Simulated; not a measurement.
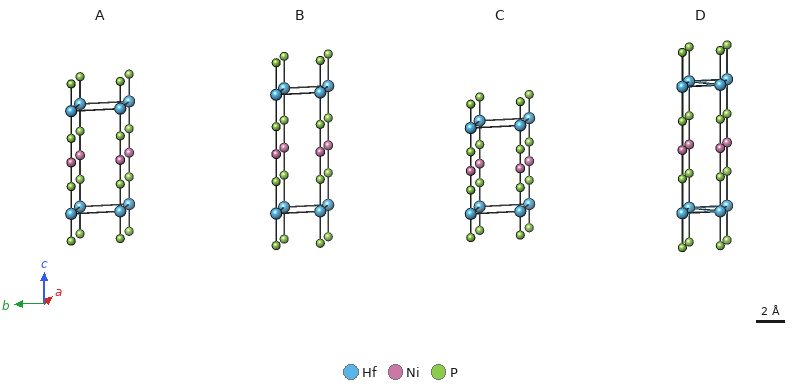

4 geometries from one relaxation of solid HfNiP$_{2}$ (a generated structure, set up in P6/mmm) (coarse preliminary run), in shuffled order. A ball-and-stick model of the cell of the calculation, seen from a free direction.

Method: DFT PBE, scalar-relativistic, plane waves, PAW. (plane-wave cutoff 420 eV; k-point mesh 6 × 6 × 4; occupations gaussian; smearing width 0.1 eV; collinear spin; cell and atoms relaxed; force threshold 0.04 eV/Å; at most 70 steps)

Put them in the order of the run, from the start to the converged end.

C, A, B, D. They are steps 0, 4, 8, 18, at +8025 meV per atom, +2028 meV per atom, +530 meV per atom relative to the last. After 16 accepted moves (18 points after the start) the energy has fallen by 8025 meV per atom. Largest force component: 21 eV/Å at the start, 0.0043 eV/Å at the end. Pressure: 132.80 GPa at the start and −0.01 GPa at the end. The SCF was repeated twice at an unchanged geometry on a basis and grid sized afresh for the cell, which shifted the energy by 170 meV per atom at most. The largest moves relative to the cell, 0.046 Å, are those of P atoms. Hf and Ni stay in place. The volume changes by −13.6 %, with a = b 3.851 → 2.949 Å (−23.4 %), c 6.329 → 9.321 Å (+47.3 %). Among the contacts that change: P–P 2.821 → 4.246 Å, Hf–Hf 3.851 → 2.949 Å, P–P 3.851 → 2.949 Å, Hf–P 1.754 → 2.537 Å. The space group stays P6/mmm (No. 191). The program noted that the starting moments weren't kept. The run may lie on a higher electronic state than the lowest, so the end point isn't shown to be the ground-state structure. The run took 4.2 min on 1 thread of Arm Neoverse V1 (shared host), peak memory 0.44 GiB.
